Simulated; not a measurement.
# Run report: Hf$_{32}$BO$_{64}$ (charge +2), geometry relaxation (part 1 of 3)

Hf$_{32}$BO$_{64}$ (defect cell, 97 atoms in the cell, total charge +2), computed with DFT, PBEsol, PAW, plane waves.

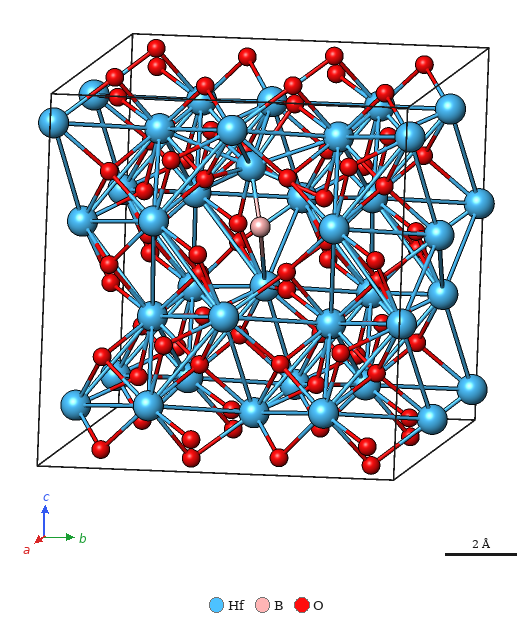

The starting structure (ball-and-stick view of the cell of the calculation, seen slightly off an axis). An atom can appear more than once, as a periodic image.

Summary:

```json
{"quantity": "outcome", "value": "converged"}
{"quantity": "electrons treated", "value": "1217"}
{"quantity": "free energy", "value": "−535392.4666 eV"}
{"quantity": "Fermi energy", "value": "17.236 eV"}
{"quantity": "net moment of the cell", "value": "1.00 μB"}
{"quantity": "largest force (length of the vector) at the end", "value": "0.020 eV/Å"}
{"quantity": "hardware", "value": "1 × NVIDIA H100 80GB HBM3, 4 threads of AMD EPYC, 65 GiB of memory available, shared host"}
{"quantity": "wall time", "value": "40 s (CPU time 64 s)"}
{"quantity": "peak memory", "value": "1.6 GiB"}
```

Remarks:

The cell is charged and computed with a neutralising background, so its energy and pressure depend on the cell and aren't those of a real crystal. Spin–orbit coupling is left out, which matters for Hf. The k-point mesh is coarse for a cell of this size, so the results may not be converged.

Input file:
```yaml
crystal:
  lattice:
    - [10.192033, 0.000000, -0.028122]
    - [0.000000, 10.353053, 0.000000]
    - [-1.730651, 0.000000, 10.398275]
  atoms:
    - { symbol: Hf, position: [0.138408, 0.019353, 0.105058] }
    - { symbol: Hf, position: [0.136300, 0.019338, 0.604151] }
    - { symbol: Hf, position: [0.140487, 0.522775, 0.100558] }
    - { symbol: Hf, position: [0.140180, 0.523320, 0.601968] }
    - { symbol: Hf, position: [0.634277, 0.020798, 0.105153] }
    - { symbol: Hf, position: [0.638406, 0.021032, 0.600320] }
    - { symbol: Hf, position: [0.637159, 0.521540, 0.104501] }
    - { symbol: Hf, position: [0.361938, 0.271099, 0.144787] }
    - { symbol: Hf, position: [0.360868, 0.273832, 0.642627] }
    - { symbol: Hf, position: [0.363882, 0.770226, 0.144661] }
    - { symbol: Hf, position: [0.363897, 0.770558, 0.647442] }
    - { symbol: Hf, position: [0.859685, 0.273757, 0.149674] }
    - { symbol: Hf, position: [0.859637, 0.268790, 0.645823] }
    - { symbol: Hf, position: [0.862360, 0.766023, 0.148618] }
    - { symbol: Hf, position: [0.864078, 0.776673, 0.644827] }
    - { symbol: Hf, position: [0.360966, 0.477813, 0.398741] }
    - { symbol: Hf, position: [0.361674, 0.478374, 0.894105] }
    - { symbol: Hf, position: [0.360101, 0.976412, 0.394920] }
    - { symbol: Hf, position: [0.359684, 0.978343, 0.892753] }
    - { symbol: Hf, position: [0.861203, 0.475861, 0.395927] }
    - { symbol: Hf, position: [0.858863, 0.479135, 0.897163] }
    - { symbol: Hf, position: [0.863210, 0.975025, 0.396229] }
    - { symbol: Hf, position: [0.861954, 0.979092, 0.898943] }
    - { symbol: Hf, position: [0.139894, 0.227313, 0.351590] }
    - { symbol: Hf, position: [0.138440, 0.230819, 0.852417] }
    - { symbol: Hf, position: [0.138110, 0.727090, 0.353405] }
    - { symbol: Hf, position: [0.138140, 0.730424, 0.855387] }
    - { symbol: Hf, position: [0.638870, 0.227248, 0.352852] }
    - { symbol: Hf, position: [0.640763, 0.228149, 0.857111] }
    - { symbol: Hf, position: [0.638597, 0.727329, 0.351821] }
    - { symbol: Hf, position: [0.636558, 0.728929, 0.853043] }
    - { symbol: Hf, position: [0.557263, 0.469223, 0.751137], spin: 0.091 }
    - { symbol: B, position: [0.638680, 0.519696, 0.603526], spin: 0.091 }
    - { symbol: O, position: [0.039211, 0.166658, 0.170769] }
    - { symbol: O, position: [0.029966, 0.166509, 0.671344] }
    - { symbol: O, position: [0.033737, 0.668997, 0.166634] }
    - { symbol: O, position: [0.033568, 0.669380, 0.673993] }
    - { symbol: O, position: [0.535645, 0.170661, 0.171266] }
    - { symbol: O, position: [0.537429, 0.168281, 0.670959] }
    - { symbol: O, position: [0.538077, 0.671014, 0.169702] }
    - { symbol: O, position: [0.534955, 0.672397, 0.670692], spin: 0.091 }
    - { symbol: O, position: [0.462571, 0.419599, 0.080208] }
    - { symbol: O, position: [0.464298, 0.418435, 0.581285], spin: 0.091 }
    - { symbol: O, position: [0.463865, 0.918773, 0.077606] }
    - { symbol: O, position: [0.461092, 0.917618, 0.577990] }
    - { symbol: O, position: [0.964851, 0.420128, 0.081321] }
    - { symbol: O, position: [0.965367, 0.419515, 0.577972] }
    - { symbol: O, position: [0.963529, 0.914648, 0.080705] }
    - { symbol: O, position: [0.958839, 0.916954, 0.580307] }
    - { symbol: O, position: [0.467602, 0.331363, 0.330249] }
    - { symbol: O, position: [0.461572, 0.332510, 0.828001], spin: 0.091 }
    - { symbol: O, position: [0.464374, 0.832832, 0.328644] }
    - { symbol: O, position: [0.464699, 0.830454, 0.830503] }
    - { symbol: O, position: [0.968871, 0.334035, 0.331444] }
    - { symbol: O, position: [0.960263, 0.333977, 0.827654] }
    - { symbol: O, position: [0.969243, 0.831459, 0.329887] }
    - { symbol: O, position: [0.961426, 0.832871, 0.828626] }
    - { symbol: O, position: [0.037866, 0.080277, 0.420262] }
    - { symbol: O, position: [0.036105, 0.079840, 0.920314] }
    - { symbol: O, position: [0.036977, 0.579931, 0.422400] }
    - { symbol: O, position: [0.036929, 0.582745, 0.920288] }
    - { symbol: O, position: [0.535169, 0.083637, 0.420577] }
    - { symbol: O, position: [0.537673, 0.084406, 0.919513] }
    - { symbol: O, position: [0.533057, 0.576731, 0.420035], spin: 0.091 }
    - { symbol: O, position: [0.536598, 0.580775, 0.919858], spin: 0.091 }
    - { symbol: O, position: [0.222692, 0.380950, 0.240930] }
    - { symbol: O, position: [0.221764, 0.378914, 0.736306] }
    - { symbol: O, position: [0.225270, 0.878689, 0.239390] }
    - { symbol: O, position: [0.222533, 0.877746, 0.741629] }
    - { symbol: O, position: [0.723627, 0.382633, 0.242666] }
    - { symbol: O, position: [0.724572, 0.378529, 0.741114], spin: 0.091 }
    - { symbol: O, position: [0.722613, 0.879314, 0.237850] }
    - { symbol: O, position: [0.722680, 0.881409, 0.740976] }
    - { symbol: O, position: [0.276288, 0.128859, 0.010457] }
    - { symbol: O, position: [0.272560, 0.126094, 0.509168] }
    - { symbol: O, position: [0.276232, 0.628764, 0.008535] }
    - { symbol: O, position: [0.278137, 0.626978, 0.511128] }
    - { symbol: O, position: [0.774611, 0.126405, 0.012687] }
    - { symbol: O, position: [0.775795, 0.130351, 0.509997] }
    - { symbol: O, position: [0.779124, 0.627612, 0.010157] }
    - { symbol: O, position: [0.777482, 0.628746, 0.508918], spin: 0.091 }
    - { symbol: O, position: [0.279925, 0.119407, 0.264501] }
    - { symbol: O, position: [0.275564, 0.124327, 0.760503] }
    - { symbol: O, position: [0.278472, 0.620854, 0.262350] }
    - { symbol: O, position: [0.276035, 0.620315, 0.755295] }
    - { symbol: O, position: [0.776032, 0.120587, 0.261780] }
    - { symbol: O, position: [0.777055, 0.121054, 0.760478] }
    - { symbol: O, position: [0.775742, 0.620382, 0.261075] }
    - { symbol: O, position: [0.773918, 0.620645, 0.760855], spin: 0.091 }
    - { symbol: O, position: [0.223594, 0.368193, 0.489919] }
    - { symbol: O, position: [0.219632, 0.372535, 0.987472] }
    - { symbol: O, position: [0.226755, 0.870019, 0.491983] }
    - { symbol: O, position: [0.225232, 0.870735, 0.986501] }
    - { symbol: O, position: [0.723628, 0.373415, 0.487451], spin: 0.091 }
    - { symbol: O, position: [0.724100, 0.369503, 0.990350] }
    - { symbol: O, position: [0.719397, 0.872959, 0.487245] }
    - { symbol: O, position: [0.722643, 0.873783, 0.990113] }
  symmetry: { detect: false }
kpoints:
  mp_grid: { grid: [1, 1, 1], shift: [0.25, 0.25, 0.25] }
hamiltonian:
  xc: pbesol
total_charge: 2
magnetization:
  spin_polarized: true
scf:
  occupations: { method: fermi_dirac, width: 0.01 }
relax:
  f_tol: 0.03
  max_steps: 80
  escape_saddle: false
  adjacent_minimum: "off"
output:
  forces: true
  eigenvalues: true
  populations: true
  charged_corrections: { epsilon: 18 }
```

Run as:
```bash
dft run in.yaml --threads 4 --pin off --max-ram 61750MiB --runs-dir r --events-out ev --progress --plain --backend cuda --devices 0, --max-vram 37GiB
```

The program's output:
```
Pseudopotentials: kind: paw
Functional definition: PBEsol
  exchange = pbesol_x
  correlation = pbesol_c
Crystal: 97 atoms, lattice volume = 1096.708 Å³
Basis set: ecut = 420 eV, 21483 PW (Γ), exchange–correlation on 144×144×144 points (8 copies of the dense FFT grid, shifted against one another)
Bands: 731, of which v1, the nominal top of the filled ones, is band 609 counted from 1 (608 counted from 0)
Symmetry: 1 space group operations
k-points: 1
Non-local potential: Hf, projectors of the file, l = 0: 3, l = 1: 2, l = 2: 2, l = 3: 3
Non-local potential: B, projectors of the file, l = 0: 2, l = 1: 2, l = 2: 1
Non-local potential: O, projectors of the file, l = 0: 2, l = 1: 2, l = 2: 1
PAW form: soft (Blöchl's): semilocal exchange-correlation on the pseudo side does not see the compensation charge
PAW frozen core: Hf, regenerated for the run's functional, and the local potential with it (the file was generated under x = pbe(κ = 0.804, μ = 0.2195149727645171), c = pbe(β = 0.06672455060314922))
PAW frozen core: B, regenerated for the run's functional, and the local potential with it (the file was generated under x = pbe(κ = 0.804, μ = 0.2195149727645171), c = pbe(β = 0.06672455060314922))
PAW frozen core: O, regenerated for the run's functional, and the local potential with it (the file was generated under x = pbe(κ = 0.804, μ = 0.2195149727645171), c = pbe(β = 0.06672455060314922))
PAW one-centre angular grid: Hf, 590 points (default); XC on 64 Gauss nodes
PAW one-centre angular grid: B, 110 points (default); XC on 64 Gauss nodes
PAW one-centre angular grid: O, 110 points (default); XC on 64 Gauss nodes
Initial density: superposition of atomic densities (chi_scale 0.1, normalization cell, long waves kept (reshape's long-wave potential 0.40 eV rms))
Starting moments: Σ|m| = 1.001 μB on 11 of 97 sites
Initial wavefunctions: pseudopotential atomic-orbital guess
Functional: x = pbesol(κ = 0.804, μ = 0.12345679012345678), c = pbesol(β = 0.046)
SCF iter   1: F=—  HF=-535421.357588 eV  |F-HF|=—  |Δ(HF+E_count)|=         —  Δρ=5.96e-2 (↑5.74e-2 ↓5.96e-2)  dr2=2.28e2  dr2_m=2.12e-1  M=0.964 μB ∫|m|=1.054 μB  β_m=0.30  ethr=3.10e-3  ⟨swp⟩=6.0  Hψ=4464  notcnv=0  defer=190
preconditioner: auto → Resta (q_TF=auto, 2.776 Å⁻¹)  ε∞=5.1  [insulator: Δε(μ)=0.080 eV  Ē_g=18.842 eV  σ=0.010 eV  W_gap=0.96  n_scr=410 (ndim 8)  ℏωp=38.1 eV  f_vac=0.008  D(μ)=3.57/eV (n_scr^D=6)  ε∞_Penn≈5.1]
spin=Collinear: Resta preconditioning applied to the charge; magnetization (m = ρ↑ − ρ↓) channel mixes plain (no charge-response kernel on spin).
SCF iter   2: F=—  HF=-535393.446763 eV  |F-HF|=—  |Δ(HF+E_count)|=    2.79e1  Δρ=3.19e-2 (↑3.08e-2 ↓3.19e-2)  dr2=4.34e1  dr2_m=1.15e-1  M=0.929 μB ∫|m|=1.012 μB  β_m=0.30  ethr=3.10e-3  ⟨swp⟩=3.0  Hψ=2856  notcnv=0  defer=232
SCF iter   3: F=—  HF=-535385.794358 eV  |F-HF|=—  |Δ(HF+E_count)|=    7.65e0  Δρ=2.10e-2 (↑2.08e-2 ↓2.10e-2)  dr2=2.03e1  dr2_m=7.79e-2  M=1.000 μB ∫|m|=1.074 μB  β_m=0.30  ethr=3.10e-3  ⟨swp⟩=2.0  Hψ=2527  notcnv=0  defer=236
SCF iter   4: F=—  HF=-535379.920652 eV  |F-HF|=—  |Δ(HF+E_count)|=    5.87e0  Δρ=1.82e-2 (↑9.23e-3 ↓1.82e-2)  dr2=1.04e1  dr2_m=3.86e-1  M=0.997 μB ∫|m|=1.113 μB  β_m=0.30  ethr=1.67e-3  ⟨swp⟩=3.0  Hψ=2456  notcnv=0  defer=236
SCF iter   5: F=—  HF=-535379.743977 eV  |F-HF|=—  |Δ(HF+E_count)|=   1.77e-1  Δρ=9.65e-3 (↑5.92e-3 ↓9.65e-3)  dr2=3.02e0  dr2_m=1.06e-1  M=1.000 μB ∫|m|=1.087 μB  β_m=0.30  ethr=8.51e-4  ⟨swp⟩=2.0  Hψ=2617  notcnv=0  defer=236
SCF iter   6: F=—  HF=-535379.652795 eV  |F-HF|=—  |Δ(HF+E_count)|=   9.12e-2  Δρ=7.22e-3 (↑4.10e-3 ↓7.22e-3)  dr2=1.53e0  dr2_m=5.83e-2  M=1.000 μB ∫|m|=1.077 μB  β_m=0.30  ethr=2.48e-4  ⟨swp⟩=3.0  Hψ=2455  notcnv=0  defer=236
SCF iter   7: F=—  HF=-535379.563133 eV  |F-HF|=—  |Δ(HF+E_count)|=   8.97e-2  Δρ=3.78e-3 (↑2.20e-3 ↓3.78e-3)  dr2=3.07e-1  dr2_m=3.27e-2  M=1.000 μB ∫|m|=1.074 μB  β_m=0.30  ethr=1.25e-4  ⟨swp⟩=4.0  Hψ=2105  notcnv=0  defer=236
Mixer restart at iter 7: flushing history
spin-set hold released at iteration 7 (site moments contracting): the magnetisation degrees of freedom join the quasi-Newton model from the next iteration; the mixer history was flushed
SCF iter   8: F=—  HF=-535379.544947 eV  |F-HF|=—  |Δ(HF+E_count)|=   1.82e-2  Δρ=2.68e-3 (↑1.87e-3 ↓2.68e-3)  dr2=1.54e-1  dr2_m=1.90e-2  M=1.000 μB ∫|m|=1.071 μB  β_m=0.64  ethr=2.52e-5  ⟨swp⟩=2.0  Hψ=1886  notcnv=0  defer=236
SCF iter   9: F=—  HF=-535379.564469 eV  |F-HF|=—  |Δ(HF+E_count)|=   1.95e-2  Δρ=1.00e-3 (↑6.56e-4 ↓1.00e-3)  dr2=3.56e-2  dr2_m=9.29e-4  M=1.000 μB ∫|m|=1.067 μB  β_m=0.59  ethr=1.26e-5  ⟨swp⟩=4.0  Hψ=2465  notcnv=0  defer=236
SCF iter  10: F=—  HF=-535379.568522 eV  |F-HF|=—  |Δ(HF+E_count)|=   4.05e-3  Δρ=2.73e-4 (↑2.73e-4 ↓2.48e-4)  dr2=4.00e-3  dr2_m=6.37e-5  M=1.000 μB ∫|m|=1.068 μB  β_m=0.80  ethr=2.92e-6  ⟨swp⟩=3.0  Hψ=2460  notcnv=0  defer=236
SCF iter  11: F=—  HF=-535379.569521 eV  |F-HF|=—  |Δ(HF+E_count)|=   9.99e-4  Δρ=1.79e-4 (↑1.70e-4 ↓1.79e-4)  dr2=1.30e-3  dr2_m=2.49e-6  M=1.000 μB ∫|m|=1.068 μB  β_m=0.70  ethr=3.28e-7  ⟨swp⟩=2.0  Hψ=2684  notcnv=0  defer=236
SCF iter  12: F=—  HF=-535379.569391 eV  |F-HF|=—  |Δ(HF+E_count)|=   1.30e-4  Δρ=5.52e-5 (↑5.19e-5 ↓5.52e-5)  dr2=1.29e-4  dr2_m=2.34e-6  M=1.000 μB ∫|m|=1.068 μB  β_m=0.71  ethr=1.07e-7  ⟨swp⟩=2.0  Hψ=2409  notcnv=0  defer=236
SCF iter  13: F=—  HF=-535379.569414 eV  |F-HF|=—  |Δ(HF+E_count)|=   2.36e-5  Δρ=2.60e-5 (↑2.38e-5 ↓2.60e-5)  dr2=2.44e-5  dr2_m=1.03e-6  M=1.000 μB ∫|m|=1.068 μB  β_m=0.84  ethr=1.06e-8  ⟨swp⟩=2.0  Hψ=2671  notcnv=0  defer=236
SCF iter  14: F=-535379.569418 eV  HF=-535379.569430 eV  |F-HF|=1.25e-5  |Δ(HF+E_count)|=   1.61e-5  Δρ=2.08e-5 (↑2.00e-5 ↓2.08e-5)  dr2=1.62e-5  dr2_m=1.92e-7  M=1.000 μB ∫|m|=1.068 μB  ethr=1.85e-9  ⟨swp⟩=12.0  Hψ=6669  notcnv=0
SCF 1 converged in 14 iterations: F = -535379.569418 eV  dr2 = 1.62e-5
  greatest PAW one-centre occupation: 0.999 electrons in one spin orbital (limit 2), on the Hf atom at site 3 (counted from 0), in its partial waves of l = 3
relax step   1: F+E_penalty+E_count = -535379.56941796 eV  Δ(F+E_penalty+E_count) = +0.000e0 eV  max|allowed force component| = 1.009e1 eV/Å  Δτ_max = 0.0000 Å  (14 SCF iters, dr2 threshold 2.25e-5 eV, accepted)
Initial density: handed on by an earlier stage of this run
Starting moments: Σ|m| = 1.001 μB on 11 of 97 sites; this step starts from the density that it was given
Initial wavefunctions: those handed on with the density
iter 1 solved again at ethr=1.11e-4 eV; its pass at ethr=3.10e-3 eV (dr2=1.35e0 eV) is discarded
SCF iter   1: F=—  HF=-535385.329526 eV  |F-HF|=—  |Δ(HF+E_count)|=         —  Δρ=6.66e-3 (↑6.66e-3 ↓5.72e-3)  dr2=1.34e0  dr2_m=2.52e-2  M=1.000 μB ∫|m|=1.055 μB  β_m=0.30  ethr=1.11e-4  ⟨swp⟩=1.0  Hψ=4533  notcnv=0  defer=234
preconditioner: auto → Resta (q_TF=auto, 2.776 Å⁻¹)  ε∞=5.5  [insulator: Δε(μ)=0.638 eV  Ē_g=17.956 eV  σ=0.010 eV  W_gap=1.00  n_scr=410 (ndim 8)  ℏωp=38.1 eV  f_vac=0.071  D(μ)=0.00/eV (n_scr^D=0)  ε∞_Penn≈5.5]
spin=Collinear: Resta preconditioning applied to the charge; magnetization (m = ρ↑ − ρ↓) channel mixes plain (no charge-response kernel on spin).
SCF iter   2: F=—  HF=-535385.117333 eV  |F-HF|=—  |Δ(HF+E_count)|=   2.12e-1  Δρ=4.41e-3 (↑4.41e-3 ↓3.69e-3)  dr2=5.21e-1  dr2_m=1.29e-2  M=1.000 μB ∫|m|=1.054 μB  β_m=0.53  ethr=1.10e-4  ⟨swp⟩=3.0  Hψ=2403  notcnv=0  defer=234
SCF iter   3: F=—  HF=-535384.979827 eV  |F-HF|=—  |Δ(HF+E_count)|=   1.38e-1  Δρ=1.08e-3 (↑1.08e-3 ↓9.11e-4)  dr2=3.17e-2  dr2_m=8.36e-4  M=1.000 μB ∫|m|=1.051 μB  β_m=0.56  ethr=4.28e-5  ⟨swp⟩=4.0  Hψ=2468  notcnv=0  defer=234
relax step   2: F+E_penalty+E_count = -535384.97311109 eV  Δ(F+E_penalty+E_count) = -5.404e0 eV  max|allowed force component| = 7.905e0 eV/Å  Δτ_max = 0.1949 Å  (7 SCF iters, dr2 threshold 1.00e-4 eV, accepted)
preconditioner: auto → Resta (q_TF=auto, 2.776 Å⁻¹)  ε∞=5.5  [insulator: Δε(μ)=0.847 eV  Ē_g=17.984 eV  σ=0.010 eV  W_gap=1.00  n_scr=410 (ndim 8)  ℏωp=38.1 eV  f_vac=0.072  D(μ)=0.00/eV (n_scr^D=0)  ε∞_Penn≈5.5]
spin=Collinear: Resta preconditioning applied to the charge; magnetization (m = ρ↑ − ρ↓) channel mixes plain (no charge-response kernel on spin).
relax step   3: F+E_penalty+E_count = -535387.51305848 eV  Δ(F+E_penalty+E_count) = -2.540e0 eV  max|allowed force component| = 6.782e0 eV/Å  Δτ_max = 0.1949 Å  (7 SCF iters, dr2 threshold 1.00e-4 eV, accepted)
preconditioner: auto → Resta (q_TF=auto, 2.776 Å⁻¹)  ε∞=5.5  [insulator: Δε(μ)=1.109 eV  Ē_g=18.007 eV  σ=0.010 eV  W_gap=1.00  n_scr=410 (ndim 8)  ℏωp=38.1 eV  f_vac=0.072  D(μ)=0.00/eV (n_scr^D=0)  ε∞_Penn≈5.5]
spin=Collinear: Resta preconditioning applied to the charge; magnetization (m = ρ↑ − ρ↓) channel mixes plain (no charge-response kernel on spin).
relax step   4: F+E_penalty+E_count = -535389.56531514 eV  Δ(F+E_penalty+E_count) = -2.052e0 eV  max|allowed force component| = 5.234e0 eV/Å  Δτ_max = 0.1950 Å  (6 SCF iters, dr2 threshold 1.00e-4 eV, accepted)
preconditioner: auto → Resta (q_TF=auto, 2.776 Å⁻¹)  ε∞=5.5  [insulator: Δε(μ)=1.387 eV  Ē_g=18.025 eV  σ=0.010 eV  W_gap=1.00  n_scr=410 (ndim 8)  ℏωp=38.1 eV  f_vac=0.073  D(μ)=0.00/eV (n_scr^D=0)  ε∞_Penn≈5.5]
spin=Collinear: Resta preconditioning applied to the charge; magnetization (m = ρ↑ − ρ↓) channel mixes plain (no charge-response kernel on spin).
relax step   5: F+E_penalty+E_count = -535390.93176042 eV  Δ(F+E_penalty+E_count) = -1.366e0 eV  max|allowed force component| = 1.457e0 eV/Å  Δτ_max = 0.1950 Å  (6 SCF iters, dr2 threshold 1.00e-4 eV, accepted)
preconditioner: auto → Resta (q_TF=auto, 2.776 Å⁻¹)  ε∞=5.5  [insulator: Δε(μ)=1.500 eV  Ē_g=18.037 eV  σ=0.010 eV  W_gap=1.00  n_scr=410 (ndim 8)  ℏωp=38.1 eV  f_vac=0.073  D(μ)=0.00/eV (n_scr^D=0)  ε∞_Penn≈5.5]
spin=Collinear: Resta preconditioning applied to the charge; magnetization (m = ρ↑ − ρ↓) channel mixes plain (no charge-response kernel on spin).
```
